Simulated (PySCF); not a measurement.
Run report: O2, geometry relaxation

O2, multiplicity 3, computed with BP86/def2-SVP, UKS (PySCF 2.14.0).

The geometry comes from this level: PBE0-D4/def2-TZVP symmetrised.

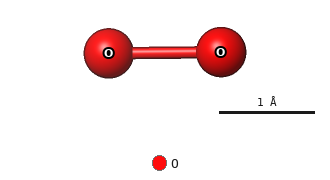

Figure 1. The input geometry (ball-and-stick view, seen on its broad side). Bond lengths as drawn: O–O 1.19 Å.

The input (run.py)
```python
import numpy
from pyscf import gto, dft, symm
from pyscf.hessian import thermo
from pyscf.geomopt.geometric_solver import kernel as optimise

mol = gto.Mole()
mol.atom = '''
O      0.000000     0.000000    -1.127038
O      0.000000     0.000000     1.127038
'''
mol.basis = 'def2-svp'
mol.max_memory = 1860
mol.verbose = 3
mol.unit = 'bohr'
mol.charge = 0
mol.spin = 2
mol.build()

myscf = dft.UKS(mol)
myscf.xc = 'bp86'
myscf.grids.level = 4
myscf.conv_tol = 1e-10
converged, mol_eq = optimise(myscf, maxsteps=80)
print('converged:', converged)
print(mol_eq.tostring())

myscf.reset(mol_eq)
mol = mol_eq
myscf.kernel()
energy = myscf.e_tot
print(f'total energy: {energy:.8f} hartree')
hess = myscf.Hessian().kernel()
modes = thermo.harmonic_analysis(mol, hess)
print('frequencies (1/cm)', numpy.round(modes['freq_wavenumber'], 1))
symm.geom.TOLERANCE = 1e-3  # for the symmetry number
th = thermo.thermo(myscf, modes['freq_au'], 298.15, 101325)
thermo.dump_thermo(mol, th)
```

Machine: 1 thread of AMD EPYC (Zen 5), 176 GiB of memory available, shared host.

Launch command:
```bash
OMP_NUM_THREADS=1 python run.py
```

The program's output
```
#|     Arguments passed to driver run_optimizer():      |#
customengine              <pyscf.geomopt.geometric_solver.PySCFEngine object>
maxiter                   80
----------------------------------------------------------
Custom engine selected.
Bonds will be generated from interatomic distances less than 1.20 times sum of covalent radii
6 internal coordinates being used (instead of 6 Cartesians)
Internal coordinate system (atoms numbered from 1):
Distance 1-2
Translation-X 1-2
Translation-Y 1-2
Translation-Z 1-2
Rotation-A 1-2
Rotation-B 1-2
Rotation-C 1-2
<class 'geometric.internal.Distance'> : 1
<class 'geometric.internal.TranslationX'> : 1
<class 'geometric.internal.TranslationY'> : 1
<class 'geometric.internal.TranslationZ'> : 1
<class 'geometric.internal.RotationA'> : 1
<class 'geometric.internal.RotationB'> : 1
<class 'geometric.internal.RotationC'> : 1
> ===== Optimization Info: ====
> Job type: Energy minimization
> Maximum number of optimization cycles: 80
> Initial / maximum trust radius (Angstrom): 0.100 / 0.300
> Convergence Criteria:
> Will converge when all 5 criteria are reached:
>  |Delta-E| < 1.00e-06
>  RMS-Grad  < 3.00e-04
>  Max-Grad  < 4.50e-04
>  RMS-Disp  < 1.20e-03
>  Max-Disp  < 1.80e-03
> === End Optimization Info ===

Geometry optimization cycle 1
Cartesian coordinates (Angstrom)
 Atom        New coordinates             dX        dY        dZ
   O   0.000000   0.000000  -0.596403    0.000000  0.000000  0.000000
   O   0.000000   0.000000   0.596403    0.000000  0.000000  0.000000

WARN: HOMO -0.239100273499214 >= LUMO -0.239100273499217

converged SCF energy = -150.214993221583  <S^2> = 2.0031062  2S+1 = 3.0020701
--------------- UKS_Scanner gradients ---------------
         x                y                z
0 O     0.0000000000     0.0000000000     0.0380694967
1 O    -0.0000000000    -0.0000000000    -0.0380694967
----------------------------------------------
cycle 1: E = -150.214993222  dE = -150.215  norm(grad) = 0.0538384
Step    0 : Gradient = 3.807e-02/3.807e-02 (rms/max) Energy = -150.2149932216
Hessian Eigenvalues: 5.00000e-02 5.00000e-02 5.00000e-02 ... 5.00000e-02 5.00000e-02 1.08523e+00

Geometry optimization cycle 2
Cartesian coordinates (Angstrom)
 Atom        New coordinates             dX        dY        dZ
   O  -0.000000  -0.000000  -0.605685   -0.000000 -0.000000 -0.009282
   O   0.000000   0.000000   0.605685    0.000000  0.000000  0.009282
converged SCF energy = -150.215789103017  <S^2> = 2.0031562  2S+1 = 3.0021034
--------------- UKS_Scanner gradients ---------------
         x                y                z
0 O    -0.0000000000    -0.0000000000     0.0080111414
1 O    -0.0000000000    -0.0000000000    -0.0080111414
----------------------------------------------
cycle 2: E = -150.215789103  dE = -0.000795881  norm(grad) = 0.0113295
Step    1 : Displace = 9.282e-03/9.282e-03 (rms/max) Trust = 1.000e-01 (=) Grad = 8.011e-03/8.011e-03 (rms/max) E (change) = -150.2157891030 (-7.959e-04) Quality = 1.192
Hessian Eigenvalues: 5.00000e-02 5.00000e-02 5.00000e-02 ... 5.00000e-02 5.00000e-02 8.56858e-01

Geometry optimization cycle 3
Cartesian coordinates (Angstrom)
 Atom        New coordinates             dX        dY        dZ
   O   0.000000   0.000000  -0.608158    0.000000  0.000000 -0.002474
   O   0.000000   0.000000   0.608158    0.000000  0.000000  0.002474
converged SCF energy = -150.21582931438  <S^2> = 2.0031688  2S+1 = 3.0021118
--------------- UKS_Scanner gradients ---------------
         x                y                z
0 O    -0.0000000000    -0.0000000000     0.0006744537
1 O     0.0000000000     0.0000000000    -0.0006744537
----------------------------------------------
cycle 3: E = -150.215829314  dE = -4.02114e-05  norm(grad) = 0.000953822
Step    2 : Displace = 2.474e-03/2.474e-03 (rms/max) Trust = 1.414e-01 (+) Grad = 6.745e-04/6.745e-04 (rms/max) E (change) = -150.2158293144 (-4.021e-05) Quality = 1.074
Hessian Eigenvalues: 5.00000e-02 5.00000e-02 5.00000e-02 ... 5.00000e-02 5.00000e-02 7.84720e-01

Geometry optimization cycle 4
Cartesian coordinates (Angstrom)
 Atom        New coordinates             dX        dY        dZ
   O   0.000000   0.000000  -0.608386    0.000000  0.000000 -0.000227
   O   0.000000   0.000000   0.608386   -0.000000 -0.000000  0.000227
converged SCF energy = -150.215829593229  <S^2> = 2.0031699  2S+1 = 3.0021125
--------------- UKS_Scanner gradients ---------------
         x                y                z
0 O     0.0000000000     0.0000000000     0.0000135109
1 O    -0.0000000000    -0.0000000000    -0.0000135109
----------------------------------------------
cycle 4: E = -150.215829593  dE = -2.78849e-07  norm(grad) = 1.91073e-05
```

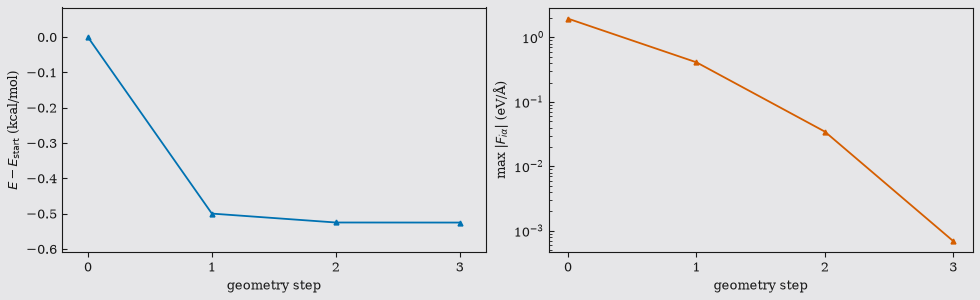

Figure 2. Progress of the relaxation, step by step (steps are counted from 0). The energy falls by 0.52 kcal/mol in 3 geometry steps. The largest force component goes from 2 to 0.00069 eV/Å. The largest moves after the best rigid fit, 0.012 Å, are those of O1 and O2. Among the contacts that change: O1–O2 1.193 → 1.217 Å. (Atoms are counted from 1 in the order of the input.)

```
Step    3 : Displace = 2.274e-04/2.274e-04 (rms/max) Trust = 2.000e-01 (+) Grad = 1.351e-05/1.351e-05 (rms/max) E (change) = -150.2158295932 (-2.788e-07) Quality = 0.962
Hessian Eigenvalues: 5.00000e-02 5.00000e-02 5.00000e-02 ... 5.00000e-02 5.00000e-02 7.84720e-01
Converged! =D

converged: True
O           0.00000000        0.00000000       -0.60838569
O           0.00000000        0.00000000        0.60838569

WARN: HOMO -0.243973911090417 >= LUMO -0.243973911090418

converged SCF energy = -150.215829593228  <S^2> = 2.0031699  2S+1 = 3.0021125
total energy: -150.21582959 hartree
frequencies (1/cm) [1592.4]
temperature 298.1500 [K]
pressure 101325.00 [Pa]
Rotational constants [GHz] inf 42.67135 42.67135
Symmetry number 2
Zero-point energy (ZPE) 0.00363 [Eh]   9524.872 [J/mol]
                           tot       elec      trans        rot        vib
Entropy [J/mol/K]       205.100      9.134    151.969     43.964      0.033
Cv [J/mol/K]             21.012      0.000     12.472      8.314      0.226
Cp [J/mol/K]             29.327      0.000     20.786      8.314      0.226
Internal energy [J/mol]                      3718.434   2478.956   9533.636
Internal energy [Eh]   -150.20984  -150.21583
Enthalpy [J/mol]                             6197.391   2478.956   9533.636
Enthalpy [Eh]          -150.20889
Gibbs free energy [J/mol]                  -39112.055 -10628.856   9523.732
Gibbs free energy [Eh] -150.23218
```

Trajectory as extended XYZ (Å, eV, eV/Å), 4 frames, from step=0 to step=3
```
2
Properties=species:S:1:pos:R:3:forces:R:3 step=0 energy=-4087.55820
O     0.0000    0.0000   -0.5964    0.0000   0.0000  -1.9576
O     0.0000    0.0000    0.5964    0.0000   0.0000   1.9576
2
Properties=species:S:1:pos:R:3:forces:R:3 step=1 energy=-4087.57986
O     0.0000    0.0000   -0.6057    0.0000   0.0000  -0.4119
O     0.0000    0.0000    0.6057    0.0000   0.0000   0.4119
2
Properties=species:S:1:pos:R:3:forces:R:3 step=2 energy=-4087.58095
O     0.0000    0.0000   -0.6082    0.0000   0.0000  -0.0347
O     0.0000    0.0000    0.6082    0.0000   0.0000   0.0347
2
Properties=species:S:1:pos:R:3:forces:R:3 step=3 energy=-4087.58096
O     0.0000    0.0000   -0.6084    0.0000   0.0000  -0.0007
O     0.0000    0.0000    0.6084    0.0000   0.0000   0.0007
```

Summary

```json
{"quantity": "outcome", "value": "converged"}
{"quantity": "total energy", "value": "−150.215830 hartree"}
{"quantity": "basis functions", "value": "28"}
{"quantity": "⟨S²⟩", "value": "2.003"}
{"quantity": "zero-point energy", "value": "0.003628 hartree"}
{"quantity": "dipole moment", "value": "0.00 D"}
{"quantity": "wavenumbers, lowest and highest", "value": "1592 cm⁻¹"}
{"quantity": "wall time", "value": "7.8 s"}
{"quantity": "peak memory", "value": "0.53 GiB"}
```
